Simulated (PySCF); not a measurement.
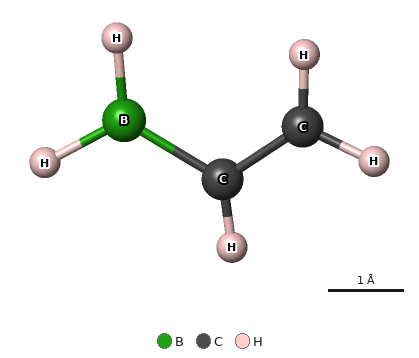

*The starting structure (ball-and-stick view, seen at a tilt).*

# Run report: C2H5B, geometry relaxation (part 1 of 2)

The run: geometry relaxation of C2H5B, SMILES BC=C. Method and program: HF/cc-pVDZ, RHF (PySCF 2.14.0).

The atoms were displaced at random from an optimised geometry.

## Input (input.py)
```python
# BC=C
from pyscf import gto, scf
from pyscf.geomopt.geometric_solver import kernel as optimise

mol = gto.M(
    atom='''
B       -0.639217       0.843379      -0.651090
C        0.340854       0.310193       0.414005
C        0.433038      -1.049883       0.466929
H       -1.229026       0.151243      -1.389189
H       -0.745728       2.071122      -0.843465
H        0.895512       0.820502       0.991001
H       -0.102626      -1.710832      -0.057895
H        1.126022      -1.529302       1.131824
''',
    verbose=3,
    max_memory=1860,
    spin=0,
    charge=0,
    basis='cc-pvdz',
)

mf = scf.RHF(mol)
mf = mf.density_fit(auxbasis='cc-pvtz-jkfit')
converged, mol_eq = optimise(mf, maxsteps=100)
print('converged:', converged)
print(mol_eq.tostring())

mf.reset(mol_eq)
mol = mol_eq
mf.kernel()
etot = mf.e_tot
print('Final energy', etot)
```

Hardware: 1 thread of Arm Neoverse V2, 24 GiB of memory available, shared host.

Launch command:
```bash
OMP_NUM_THREADS=1 python input.py
```

## What the program printed
```
#|     Arguments passed to driver run_optimizer():      |#
customengine              <pyscf.geomopt.geometric_solver.PySCFEngine object>
maxiter                   100
----------------------------------------------------------
Custom engine selected.
Bonds will be generated from interatomic distances less than 1.20 times sum of covalent radii
24 internal coordinates being used (instead of 24 Cartesians)
Internal coordinate system (atoms numbered from 1):
Distance 1-2
Distance 1-4
Distance 1-5
Distance 2-3
Distance 2-6
Distance 3-7
Distance 3-8
Angle 2-1-5
Angle 4-1-5
Angle 1-2-6
Angle 3-2-6
Angle 2-3-8
Angle 7-3-8
Out-of-Plane 1-2-4-5
Out-of-Plane 2-1-3-6
Out-of-Plane 3-2-7-8
Dihedral 4-1-2-3
Dihedral 4-1-2-6
Dihedral 5-1-2-3
Dihedral 5-1-2-6
Dihedral 1-2-3-7
Dihedral 1-2-3-8
Dihedral 6-2-3-7
Dihedral 6-2-3-8
Translation-X 1-8
Translation-Y 1-8
Translation-Z 1-8
Rotation-A 1-8
Rotation-B 1-8
Rotation-C 1-8
<class 'geometric.internal.Distance'> : 7
<class 'geometric.internal.Angle'> : 6
<class 'geometric.internal.OutOfPlane'> : 3
<class 'geometric.internal.Dihedral'> : 8
<class 'geometric.internal.TranslationX'> : 1
<class 'geometric.internal.TranslationY'> : 1
<class 'geometric.internal.TranslationZ'> : 1
<class 'geometric.internal.RotationA'> : 1
<class 'geometric.internal.RotationB'> : 1
<class 'geometric.internal.RotationC'> : 1
> ===== Optimization Info: ====
> Job type: Energy minimization
> Maximum number of optimization cycles: 100
> Initial / maximum trust radius (Angstrom): 0.100 / 0.300
> Convergence Criteria:
> Will converge when all 5 criteria are reached:
>  |Delta-E| < 1.00e-06
>  RMS-Grad  < 3.00e-04
>  Max-Grad  < 4.50e-04
>  RMS-Disp  < 1.20e-03
>  Max-Disp  < 1.80e-03
> === End Optimization Info ===

Geometry optimization cycle 1
Cartesian coordinates (Angstrom)
 Atom        New coordinates             dX        dY        dZ
   B  -0.639217   0.843379  -0.651090    0.000000  0.000000  0.000000
   C   0.340854   0.310193   0.414005    0.000000  0.000000  0.000000
   C   0.433038  -1.049883   0.466929    0.000000  0.000000 -0.000000
   H  -1.229026   0.151243  -1.389189    0.000000  0.000000  0.000000
   H  -0.745728   2.071122  -0.843465    0.000000  0.000000  0.000000
   H   0.895512   0.820502   0.991001    0.000000  0.000000  0.000000
   H  -0.102626  -1.710832  -0.057895    0.000000  0.000000  0.000000
   H   1.126022  -1.529302   1.131824    0.000000  0.000000  0.000000

WARN: Mole.unit (angstrom) is changed to Bohr

converged SCF energy = -103.27025784452
--------------- DFRHF_Scanner gradients ---------------
         x                y                z
0 B    -0.0101093550    -0.0443698245    -0.0000974484
1 C     0.0930749393     0.1270369168     0.0960644505
2 C    -0.0465295669    -0.0759881117    -0.0487068147
3 H     0.0082015819     0.0133332473     0.0044215224
4 H     0.0006554235     0.0170420929    -0.0040644010
5 H    -0.0843427823    -0.0824896041    -0.0873560624
6 H     0.0477311738     0.0429298288     0.0492892824
7 H    -0.0086814143     0.0025054546    -0.0095505289
----------------------------------------------
cycle 1: E = -103.270257845  dE = -103.27  norm(grad) = 0.27433
Step    0 : Gradient = 9.699e-02/1.845e-01 (rms/max) Energy = -103.2702578445
Hessian Eigenvalues: 2.30000e-02 2.30000e-02 2.50973e-02 ... 4.77561e-01 5.21027e-01 5.78608e-01

Geometry optimization cycle 2
Cartesian coordinates (Angstrom)
 Atom        New coordinates             dX        dY        dZ
   B  -0.639289   0.918657  -0.700739   -0.000072  0.075278 -0.049649
   C   0.287534   0.208750   0.319385   -0.053320 -0.101443 -0.094620
   C   0.499465  -1.090887   0.533831    0.066427 -0.041004  0.066902
   H  -1.296852   0.181444  -1.382523   -0.067826  0.030201  0.006666
   H  -0.740261   2.113198  -0.819480    0.005467  0.042076  0.023985
   H   0.891288   0.826228   0.973583   -0.004224  0.005726 -0.017418
   H  -0.096225  -1.714275  -0.129849    0.006401 -0.003443 -0.071954
   H   1.173170  -1.536694   1.267913    0.047148 -0.007392  0.136089
converged SCF energy = -103.290938184644
--------------- DFRHF_Scanner gradients ---------------
         x                y                z
0 B     0.0056770759     0.0168020335     0.0031830174
1 C    -0.0284176302    -0.0176413754    -0.0284597309
2 C     0.0255147966     0.0008643346     0.0274824969
3 H     0.0035220432    -0.0034591880     0.0049236037
4 H    -0.0029485854     0.0036551242    -0.0023946239
5 H    -0.0012469303    -0.0103800331    -0.0023956696
6 H    -0.0066164539     0.0156249279    -0.0074573130
7 H     0.0045156842    -0.0054658236     0.0051182193
----------------------------------------------
cycle 2: E = -103.290938185  dE = -0.0206803  norm(grad) = 0.0653596
Step    1 : Displace = 9.689e-02/1.486e-01 (rms/max) Trust = 1.000e-01 (=) Grad = 2.311e-02/4.392e-02 (rms/max) E (change) = -103.2909381846 (-2.068e-02) Quality = 0.592
Hessian Eigenvalues: 2.29648e-02 2.30000e-02 2.50841e-02 ... 4.77273e-01 5.23862e-01 5.34987e-01

Geometry optimization cycle 3
Cartesian coordinates (Angstrom)
 Atom        New coordinates             dX        dY        dZ
   B  -0.618180   0.858378  -0.678053    0.021109 -0.060279  0.022686
   C   0.349336   0.279561   0.387983    0.061802  0.070811  0.068598
   C   0.433542  -1.045234   0.461900   -0.065923  0.045652 -0.071931
   H  -1.284185   0.122984  -1.369703    0.012667 -0.058460  0.012820
   H  -0.740852   2.033478  -0.822670   -0.000591 -0.079721 -0.003190
   H   0.969567   0.921299   1.063090    0.078279  0.095070  0.089507
   H  -0.129840  -1.760835  -0.169700   -0.033615 -0.046560 -0.039852
   H   1.099441  -1.503208   1.189275   -0.073729  0.033486 -0.078638
converged SCF energy = -103.295546484493
--------------- DFRHF_Scanner gradients ---------------
         x                y                z
0 B     0.0021240859    -0.0033450973    -0.0007208383
1 C     0.0007404846    -0.0121597018     0.0029284280
2 C    -0.0070934000     0.0198498003    -0.0079165067
3 H    -0.0037722323    -0.0006364002    -0.0028612539
4 H     0.0009695306    -0.0060574881     0.0019832741
5 H     0.0126491411     0.0149222779     0.0130677890
6 H    -0.0060707745    -0.0164640943    -0.0074597533
7 H     0.0004531646     0.0038907034     0.0009788612
----------------------------------------------
cycle 3: E = -103.295546484  dE = -0.0046083  norm(grad) = 0.0409622
Step    2 : Displace = 1.004e-01/1.522e-01 (rms/max) Trust = 1.000e-01 (=) Grad = 1.448e-02/2.353e-02 (rms/max) E (change) = -103.2955464845 (-4.608e-03) Quality = 0.343
Hessian Eigenvalues: 2.29764e-02 2.30000e-02 2.50834e-02 ... 5.07882e-01 5.17111e-01 5.33922e-01

Geometry optimization cycle 4
Cartesian coordinates (Angstrom)
 Atom        New coordinates             dX        dY        dZ
   B  -0.638351   0.885078  -0.686648   -0.020171  0.026700 -0.008595
   C   0.321880   0.249961   0.356352   -0.027456 -0.029599 -0.031631
   C   0.461187  -1.074188   0.492407    0.027645 -0.028954  0.030508
   H  -1.296859   0.179352  -1.403195   -0.012674  0.056368 -0.033491
   H  -0.731291   2.077818  -0.812031    0.009561  0.044341  0.010640
   H   0.922944   0.882981   1.013541   -0.046624 -0.038317 -0.049548
   H  -0.100071  -1.780195  -0.114567    0.029769 -0.019360  0.055133
   H   1.139391  -1.514386   1.216261    0.039950 -0.011178  0.026986
converged SCF energy = -103.298379502996
--------------- DFRHF_Scanner gradients ---------------
         x                y                z
0 B    -0.0002656390     0.0002767474     0.0014759769
1 C    -0.0029079430     0.0008863966    -0.0037202177
2 C     0.0015738615    -0.0019263995     0.0012319477
3 H     0.0000243672     0.0005975731    -0.0005917413
4 H    -0.0001016823     0.0008444069    -0.0008476451
5 H     0.0021160344     0.0020280229     0.0026384878
6 H    -0.0002630244    -0.0025239683     0.0000867289
7 H    -0.0001759743    -0.0001827791    -0.0002735372
----------------------------------------------
cycle 4: E = -103.298379503  dE = -0.00283302  norm(grad) = 0.00757637
Step    3 : Displace = 5.682e-02/7.808e-02 (rms/max) Trust = 1.000e-01 (=) Grad = 2.679e-03/4.804e-03 (rms/max) E (change) = -103.2983795030 (-2.833e-03) Quality = 0.962
Hessian Eigenvalues: 2.29858e-02 2.30253e-02 2.50887e-02 ... 4.86622e-01 5.20214e-01 5.90793e-01

Geometry optimization cycle 5
Cartesian coordinates (Angstrom)
 Atom        New coordinates             dX        dY        dZ
   B  -0.626520   0.867079  -0.680730    0.011831 -0.017999  0.005918
   C   0.339930   0.265873   0.374374    0.018049  0.015911  0.018022
   C   0.458964  -1.058296   0.490822   -0.002224  0.015892 -0.001585
   H  -1.270649   0.124051  -1.370647    0.026211 -0.055301  0.032548
   H  -0.748951   2.054432  -0.824225   -0.017660 -0.023386 -0.012194
   H   0.936382   0.896659   1.026694    0.013439  0.013678  0.013153
   H  -0.129686  -1.697579  -0.155199   -0.029614  0.082615 -0.040631
   H   1.119359  -1.545797   1.201030   -0.020032 -0.031411 -0.015230
converged SCF energy = -103.29832882076
--------------- DFRHF_Scanner gradients ---------------
         x                y                z
0 B    -0.0001039359    -0.0019395168    -0.0006760974
1 C    -0.0008567904    -0.0007136207    -0.0005761693
2 C     0.0015588985    -0.0005139276     0.0017705537
3 H     0.0001973799    -0.0000830064     0.0004413241
4 H    -0.0000181976     0.0005700634     0.0000685145
5 H    -0.0002297002    -0.0005401234    -0.0002820242
6 H    -0.0007484331     0.0037952209    -0.0008422326
7 H     0.0002007789    -0.0005750893     0.0000961312
----------------------------------------------
cycle 5: E = -103.298328821  dE = 5.06822e-05  norm(grad) = 0.00535558
Step    4 : Displace = 4.871e-02/9.633e-02 (rms/max) Trust = 1.414e-01 (+) Grad = 1.893e-03/3.959e-03 (rms/max) E (change) = -103.2983288208 (+5.068e-05) Quality = -0.183
Hessian Eigenvalues: 2.29194e-02 2.29892e-02 2.50913e-02 ... 4.95710e-01 5.32536e-01 5.82000e-01

Geometry optimization cycle 6
Cartesian coordinates (Angstrom)
 Atom        New coordinates             dX        dY        dZ
   B  -0.629817   0.879110  -0.684858   -0.003297  0.012031 -0.004127
   C   0.331614   0.257867   0.363649   -0.008316 -0.008006 -0.010725
   C   0.456866  -1.065344   0.488743   -0.002098 -0.007048 -0.002080
   H  -1.282091   0.149754  -1.382675   -0.011443  0.025703 -0.012028
   H  -0.741372   2.067786  -0.815290    0.007580  0.013354  0.008935
   H   0.930080   0.887455   1.017630   -0.006302 -0.009204 -0.009064
   H  -0.111640  -1.745866  -0.135416    0.018046 -0.048286  0.019782
   H   1.125189  -1.524341   1.210337    0.005830  0.021456  0.009306
converged SCF energy = -103.298525399904
--------------- DFRHF_Scanner gradients ---------------
         x                y                z
0 B     0.0004439476     0.0005214681    -0.0000970886
1 C    -0.0006477339    -0.0010193766    -0.0003264553
2 C    -0.0001293630     0.0004522133    -0.0001617421
3 H     0.0001123431    -0.0002078536     0.0003785868
4 H    -0.0001253069     0.0000567011    -0.0000271395
5 H     0.0001835498     0.0002095085     0.0001517984
6 H     0.0001961967    -0.0000359802     0.0001486274
7 H    -0.0000336334     0.0000233193    -0.0000665870
----------------------------------------------
cycle 6: E = -103.2985254  dE = -0.000196579  norm(grad) = 0.00163662
Step    5 : Displace = 2.637e-02/5.503e-02 (rms/max) Trust = 2.435e-02 (-) Grad = 5.786e-04/1.251e-03 (rms/max) E (change) = -103.2985253999 (-1.966e-04) Quality = 0.936
Hessian Eigenvalues: 2.29075e-02 2.29928e-02 2.50746e-02 ... 4.92172e-01 5.20077e-01 5.82362e-01

Geometry optimization cycle 7
Cartesian coordinates (Angstrom)
 Atom        New coordinates             dX        dY        dZ
   B  -0.632082   0.876247  -0.684782   -0.002265 -0.002862  0.000076
   C   0.332324   0.257500   0.363344    0.000710 -0.000368 -0.000305
   C   0.458655  -1.066012   0.490438    0.001789 -0.000668  0.001695
   H  -1.285698   0.155622  -1.390875   -0.003606  0.005868 -0.008200
   H  -0.739837   2.065499  -0.811967    0.001535 -0.002287  0.003323
   H   0.930079   0.888279   1.016609   -0.000000  0.000824 -0.001021
   H  -0.112058  -1.746098  -0.132670   -0.000418 -0.000232  0.002746
   H   1.127445  -1.524615   1.212023    0.002256 -0.000274  0.001686
converged SCF energy = -103.298526726999
```

Cost: the PySCF run behind this (8 atoms in its input) took 5.7 s of wall time on one thread of Arm Neoverse V2. The machine was shared, so the time is rough.
